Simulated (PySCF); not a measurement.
## Run report: Cl³⁺, atomic calculation

System: Cl³⁺, configuration 1s2 2s2 2p6 3s2 3p2, multiplicity 3.
Method: unrestricted r2SCAN, dyall-av3z, spin-free X2C-1e, Gaussian nucleus (PySCF).

Input:
```python
from pyscf import gto, scf, dft, mp, cc
import basis_set_exchange as bse
mol = gto.M(atom="Cl 0 0 0", charge=3, spin=2, symmetry="D2h",
            basis=gto.basis.parse(bse.get_basis("dyall-av3z", elements=["Cl"], fmt="nwchem")),
            nucmod="G")
mf = dft.UKS(mol, xc="R2SCAN").sfx2c1e()
mf.irrep_nelec = {'Ag': (3, 3), 'B1u': (2, 1), 'B2u': (2, 1), 'B3u': (1, 1)}
mf.kernel()
```

The script is an equivalent of what the driver set up; the driver started from orbitals of its own, so the log can be shorter than this script's would be, and it computed the properties (radii, ⟨L²⟩, response) afterwards. It held the occupations shell by shell, which the script's counts by irreducible representation don't always enforce.

The program's output (extracts):
```
damping factor = 0
level_shift factor = 0
DIIS = <class 'pyscf.scf.diis.CDIIS'>
diis_start_cycle = 1
diis_space = 10
diis_damp = 0
SCF conv_tol = 1e-09
SCF conv_tol_grad = None
number electrons alpha = 8  beta = 6
XC functionals = R2SCAN
    J. W. Furness, A. D. Kaplan, J. Ning, J. P. Perdew, and J. Sun.,  J. Phys. Chem. Lett. 11, 8208-8215 (2020)
    J. W. Furness, A. D. Kaplan, J. Ning, J. P. Perdew, and J. Sun.,  J. Phys. Chem. Lett. 11, 9248-9248 (2020)
    J. W. Furness, A. D. Kaplan, J. Ning, J. P. Perdew, and J. Sun.,  J. Phys. Chem. Lett. 11, 8208-8215 (2020)
    J. W. Furness, A. D. Kaplan, J. Ning, J. P. Perdew, and J. Sun.,  J. Phys. Chem. Lett. 11, 9248-9248 (2020)
cycle= 1 E= -458.737408051971  delta_E= -0.00827  |g|= 0.0168  |ddm|= 0.115
cycle= 2 E= -458.737554507456  delta_E= -0.000146  |g|= 0.00322  |ddm|= 0.0117
cycle= 3 E= -458.73756130922  delta_E= -6.8e-06  |g|= 0.00061  |ddm|= 0.00286
cycle= 4 E= -458.737561370603  delta_E= -6.14e-08  |g|= 0.000107  |ddm|= 0.000238
cycle= 5 E= -458.737561371958  delta_E= -1.36e-09  |g|= 1.72e-06  |ddm|= 3.68e-05
cycle= 6 E= -458.737561371958  delta_E= -2.27e-13  |g|= 1.57e-07  |ddm|= 3.07e-06
converged SCF energy = -458.737561371958  <S^2> = 2.0056522  2S+1 = 3.0037657
```

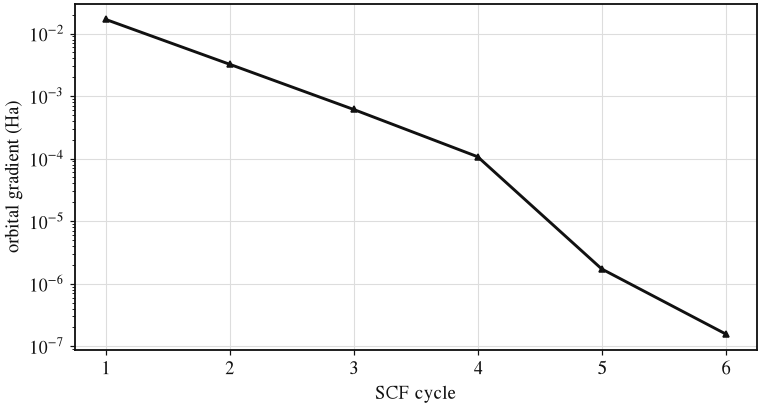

**Figure 1.** Convergence: orbital gradient against the SCF cycle. The residual falls at every step. It goes from 0.017 to 1.6×10⁻⁷ in 6 steps.

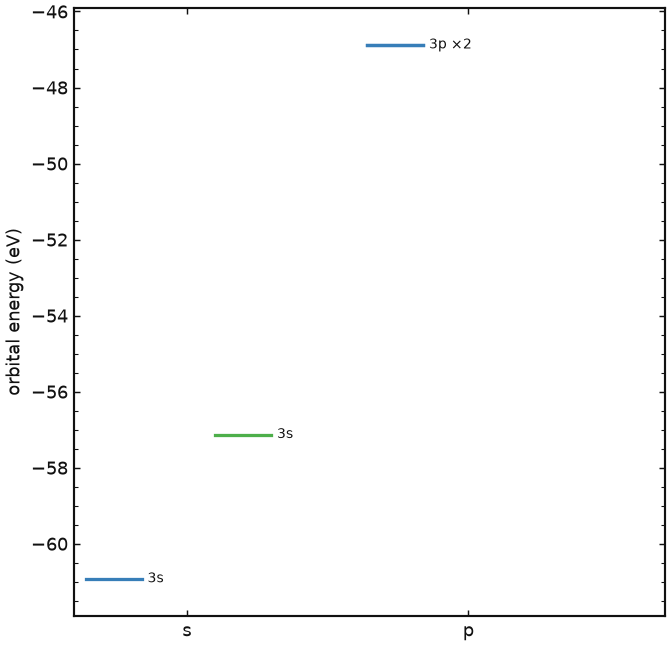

**Figure 2.** Orbital energies of the mean field, from the top down to −60.9 eV, by angular momentum, α spin at the left of each column and β at the right; ×n counts the orbitals under one label. The highest filled orbital is 3p α at −46.9 eV, the lowest empty one p α at −45.6 eV.

Results in brief:

- outcome: converged
- total energy: −458.737561 hartree
- ⟨S²⟩: 2.006
- ⟨L²⟩: 2.02
- SCF iterations: 6
- hardware: 1 CPU thread, shared host
- CPU time: 2 s (integrals apart)
